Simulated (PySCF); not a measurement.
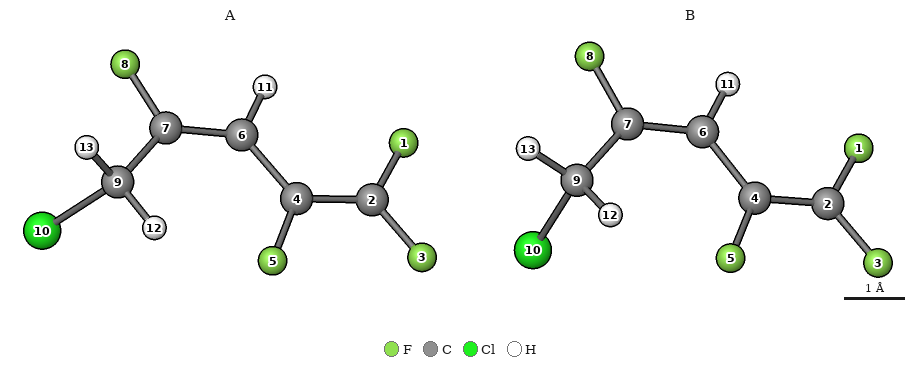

Two geometries of C₅H₃ClF₄, drawn at one scale. One is the start of a relaxation, the other its converged end. A ball-and-stick model, seen at a tilt.

The calculation used PBE0-D3(BJ)/def2-SVP geometry optimisation, gas phase (PySCF). 

> Which one is relaxed?

Structure A is the relaxed one. The start comes from GFN2-xTB. Over 12 geometry steps the energy falls by 0.074 eV. The largest force component goes from 0.92 to 0.009 eV/Å. The largest move after the best rigid fit is that of Cl10, 0.63 Å. By element the largest moves are Cl 0.63 Å, H 0.42 Å, F 0.23 Å, C 0.13 Å. Some distances before and after: F1–C2 1.325 → 1.308 Å, C2–F3 1.320 → 1.303 Å, C6–H11 1.080 → 1.092 Å, C7–F8 1.345 → 1.334 Å. Among the angles between lasting bonds that change: C7–C9–Cl10 108.8° → 111.0°. Among other motions, groups turn about C7–C9 by about 25°. The run took about 4 core-minutes on a shared host.
